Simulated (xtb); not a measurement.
# doublet [C5H6N2]+: levels of theory compared

Wanted: a comparison of 3 runs (GFN2-xTB, GFN0-xTB, GFN1-xTB) of doublet [C5H6N2]+. 

Program for the calculation: xtb 6.7.1.

1 further run of the same task is left out (set aside as unsound or not needed).

### 1 The structure to begin with

[C5H6N2]+: 13 atoms, total charge +1, spin state doublet. As SMILES of the parent species, `Nc1cccnc1`. The coordinates come from a GFN2-xTB relaxation. This is one conformer, not always the lowest. That shape belongs to the parent species and isn't relaxed for this state.

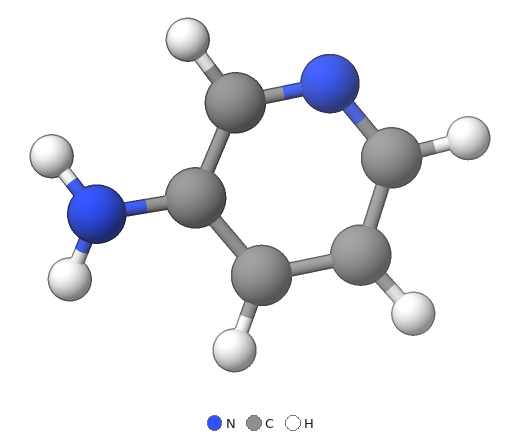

Viewed from a chosen angle; nitrogen blue, carbon grey, hydrogen white.

### 2 Energy and gradient at GFN2-xTB (run 1)

Input file coord:

```
$coord angs
     0.3755500    -1.1402200     1.8020600  N
     0.1109900    -0.3591800     0.7014900  C
     0.2664600    -0.8479700    -0.5972700  C
     0.0569200     0.0034000    -1.6654800  C
    -0.3052500     1.3178700    -1.4098000  C
    -0.4574800     1.7934900    -0.1846700  N
    -0.2560400     0.9857200     0.8344400  C
     0.3665700    -2.1378600     1.6653500  H
     0.0007900    -0.8252300     2.6812200  H
     0.5478900    -1.8805200    -0.7538400  H
     0.1695500    -0.3492800    -2.6794200  H
    -0.4837700     2.0204000    -2.2119900  H
    -0.3921700     1.4193700     1.8179100  H
$end
```

Started as:

```
$ xtb coord --json --chrg 1 --uhf 1 --gfn2 --grad -P 1 | tee out.txt
```

The log of the run:

```text
* xtb version 6.7.1
[...]
          :  # basis functions                  34          :
[...]
          :  # electrons                        35          :
[...]
          :  Hamiltonian                  GFN2-xTB          :
[...]
          :  net charge                          1          :
          :  unpaired electrons                  1          :
[...]
   *** convergence criteria satisfied after 17 iterations ***
[...]
         ::                     SUMMARY                     ::
         :::::::::::::::::::::::::::::::::::::::::::::::::::::
         :: total energy             -19.111010238671 Eh    ::
         :: gradient norm              0.074090516203 Eh/a0 ::
         :: HOMO-LUMO gap              3.589184898811 eV    ::
         ::.................................................::
         :: SCC energy               -19.433730608680 Eh    ::
         :: -> isotropic ES            0.099350444193 Eh    ::
         :: -> anisotropic ES         -0.014296550508 Eh    ::
         :: -> anisotropic XC          0.016340161192 Eh    ::
         :: -> dispersion             -0.008063045196 Eh    ::
         :: repulsion energy           0.322720370009 Eh    ::
         :: add. restraining           0.000000000000 Eh    ::
         :: total charge               1.000000000000 e     ::
         :::::::::::::::::::::::::::::::::::::::::::::::::::::
[...]
        18        1.3356           -0.5926387             -16.1265 (HOMO)
        19                         -0.4607386             -12.5373 (LUMO)
[...]
     #   Z          covCN         q      C6AA      α(0)
     1   7 N        2.639    -0.175    24.800     7.396
     2   6 C        2.894     0.112    25.534     8.285
     3   6 C        2.932    -0.011    28.292     8.723
     4   6 C        2.912    -0.003    28.091     8.691
     5   6 C        2.912     0.073    26.364     8.420
     6   7 N        1.835    -0.027    22.481     7.026
     7   6 C        2.916     0.053    26.813     8.491
     8   1 H        0.860     0.235     0.943     1.521
     9   1 H        0.860     0.232     0.956     1.531
    10   1 H        0.925     0.120     1.613     1.986
    11   1 H        0.926     0.127     1.555     1.950
    12   1 H        0.926     0.135     1.494     1.911
    13   1 H        0.925     0.128     1.552     1.948
[...]
          | TOTAL ENERGY              -19.111010238671 Eh   |
          | GRADIENT NORM               0.074090516203 Eh/α |
          | HOMO-LUMO GAP               3.589184898811 eV   |
           -------------------------------------------------
[...]
```

Standard error:

```text
normal termination of xtb
```

Wall time 0.046 s (1 thread of Intel Xeon Platinum 8259CL at 2.50GHz (Skylake/Cascade Lake), shared host).

### 3 Energy and forces at GFN0-xTB (run 2)

Input file mol.xyz:

```xyz
13

N      0.37555    -1.14022     1.80206
C      0.11099    -0.35918     0.70149
C      0.26646    -0.84797    -0.59727
C      0.05692     0.00340    -1.66548
C     -0.30525     1.31787    -1.40980
N     -0.45748     1.79349    -0.18467
C     -0.25604     0.98572     0.83444
H      0.36657    -2.13786     1.66535
H      0.00079    -0.82523     2.68122
H      0.54789    -1.88052    -0.75384
H      0.16955    -0.34928    -2.67942
H     -0.48377     2.02040    -2.21199
H     -0.39217     1.41937     1.81791
```

Started as:

```
$ xtb mol.xyz --gfn 0 --grad --chrg 1 -u 1 | tee run.log
```

The log of the run:

```text
* xtb version 6.7.1
[...]
          :  # basis functions                  40          :
[...]
          :  # electrons                        35          :
[...]
 Zeroth order Hamiltonian       ...        0 min,  0.000 sec ( 11.592%)
[...]
         ::                     SUMMARY                     ::
         :::::::::::::::::::::::::::::::::::::::::::::::::::::
         :: total energy             -17.980077645676 Eh    ::
         :: gradient norm              0.072348964240 Eh/a0 ::
         :: HOMO-LUMO gap              3.230313759331 eV    ::
         ::.................................................::
         :: H0 energy                -19.540790269655 Eh    ::
         :: repulsion energy           0.325288267469 Eh    ::
         :: electrostat energy         1.276330135263 Eh    ::
         :: -> Gsolv                   0.000000000000 Eh    ::
         ::    -> Gsasa                0.000000000000 Eh    ::
         ::    -> Gshift               0.000000000000 Eh    ::
         :: dispersion energy         -0.003859498307 Eh    ::
         :: short-range corr.         -0.037046280446 Eh    ::
         :: add. restraining           0.000000000000 Eh    ::
         :: total charge               1.000000000000 e     ::
         :::::::::::::::::::::::::::::::::::::::::::::::::::::
[...]
        18        1.0000           -0.4068746             -11.0716 (HOMO)
        19                         -0.2881628              -7.8413 (LUMO)
[...]
     #   Z          covCN         q      C6AA      α(0)
     1   7 N        2.639    -1.061    53.834    10.985
     2   6 C        2.894     0.362    22.028     7.671
     3   6 C        2.932    -0.060    31.068     9.112
     4   6 C        2.912    -0.147    33.487     9.459
     5   6 C        2.912     0.347    22.291     7.717
     6   7 N        1.835    -0.529    35.067     8.808
     7   6 C        2.916     0.270    23.687     7.956
     8   1 H        0.860     0.499     0.335     0.907
     9   1 H        0.860     0.492     0.343     0.918
    10   1 H        0.925     0.219     1.006     1.569
    11   1 H        0.926     0.232     0.952     1.526
    12   1 H        0.926     0.185     1.178     1.697
    13   1 H        0.925     0.192     1.141     1.671
[...]
          | TOTAL ENERGY              -17.980077645676 Eh   |
          | GRADIENT NORM               0.072348964240 Eh/α |
          | HOMO-LUMO GAP               3.230313759331 eV   |
           -------------------------------------------------
[...]
```

Standard error:

```text
normal termination of xtb
```

It took 0.038 s on 1 thread of Intel Xeon Platinum 8259CL at 2.50GHz (Skylake/Cascade Lake), shared host.

### 4 Energy and forces at GFN1-xTB (run 3)

Input file coord:

```
$coord
      0.709686646103     -2.154703521821      3.405399860143  n
      0.209740702572     -0.678751829443      1.325623979164  c
      0.503536423168     -1.602431061899     -1.128676722455  c
      0.107563211014      0.006425068824     -3.147301066042  c
     -0.576838899542      2.490413367861     -2.664135890497  c
     -0.864511907494      3.389204907255     -0.348975723435  n
     -0.483845476949      1.862740835566      1.576863067433  c
      0.692716905504     -4.039969892792      3.147055401646  h
      0.001492883638     -1.559458689825      5.066771479869  h
      1.035362046421     -3.553667771881     -1.424551141788  h
      0.320403064430     -0.660043540809     -5.063369972845  h
     -0.914192807310      3.818002662194     -4.180055290411  h
     -0.741093894294      2.682220569510      3.435352019218  h
$end
```

Started as:

```
$ xtb coord --grad -c 1 --uhf 1 --gfn1 > out.txt
```

The log of the run:

```text
* xtb version 6.7.1
[...]
          :  # basis functions                  40          :
[...]
          :  # electrons                        35          :
[...]
          :  Hamiltonian                  GFN1-xTB          :
[...]
          :  net charge                          1          :
          :  unpaired electrons                  1          :
[...]
   *** convergence criteria satisfied after 18 iterations ***
[...]
         ::                     SUMMARY                     ::
         :::::::::::::::::::::::::::::::::::::::::::::::::::::
         :: total energy             -19.668398925420 Eh    ::
         :: gradient norm              0.064847554441 Eh/a0 ::
         :: HOMO-LUMO gap              3.741442208481 eV    ::
         ::.................................................::
         :: SCC energy               -19.972735031663 Eh    ::
         :: -> electrostatic           0.125187984085 Eh    ::
         :: repulsion energy           0.309673810325 Eh    ::
         :: dispersion energy         -0.005337704082 Eh    ::
         :: halogen bond corr.         0.000000000000 Eh    ::
         :: add. restraining           0.000000000000 Eh    ::
         :: total charge               1.000000000000 e     ::
         :::::::::::::::::::::::::::::::::::::::::::::::::::::
[...]
        18        1.2071           -0.6253835             -17.0176 (HOMO)
        19                         -0.4878880             -13.2761 (LUMO)
[...]
     #   Z sym  total        # sym  WBO       # sym  WBO       # sym  WBO
 ---------------------------------------------------------------------------
     1   7 n    3.253 --     2 c    1.285     9 h    0.898     8 h    0.897
     2   6 c    3.878 --     1 n    1.285     3 c    1.272     7 c    1.227
     3   6 c    3.941 --     4 c    1.521     2 c    1.272    10 h    0.959
     4   6 c    3.948 --     3 c    1.521     5 c    1.336    11 h    0.959
     5   6 c    3.820 --     6 n    1.354     4 c    1.336    12 h    0.956
     6   7 n    3.018 --     7 c    1.497     5 c    1.354
     7   6 c    3.865 --     6 n    1.497     2 c    1.227    13 h    0.956
     8   1 h    0.922 --     1 n    0.897
     9   1 h    0.923 --     1 n    0.898
    10   1 h    0.980 --     3 c    0.959
    11   1 h    0.984 --     4 c    0.959
    12   1 h    0.989 --     5 c    0.956
    13   1 h    0.986 --     7 c    0.956
[...]
          | TOTAL ENERGY              -19.668398925420 Eh   |
          | GRADIENT NORM               0.064847554441 Eh/α |
          | HOMO-LUMO GAP               3.741442208481 eV   |
           -------------------------------------------------
[...]
```

Standard error:

```text
normal termination of xtb
```

It took 0.046 s on 1 thread of Intel Xeon Platinum 8259CL at 2.50GHz (Skylake/Cascade Lake), shared host.

### 5 The series

```
run     level  energy (Eh)  HOMO energy (eV)  LUMO energy (eV)  dispersion energy (kJ/mol)  wall time
  1  GFN2-xTB   -19.111010            -16.13            -12.54                      -21.17    0.046 s
  2  GFN0-xTB   -17.980078            -11.07             -7.84                      -10.13    0.038 s
  3  GFN1-xTB   -19.668399            -17.02            -13.28                      -14.01    0.046 s
```

### 6 Outcome

```
                          quantity          value
               run 3: total energy   -19.66840 Eh
run 3: HOMO energy (partly filled)      -17.02 eV
                run 3: LUMO energy      -13.28 eV
          run 3: dispersion energy  -14.01 kJ/mol
   run 3: largest force on an atom     1.646 eV/Å
```

In words: Force-field and semi-empirical energies have zeros of their own, so their totals don't compare. All runs together took 0.13 s, the longest 0.046 s.
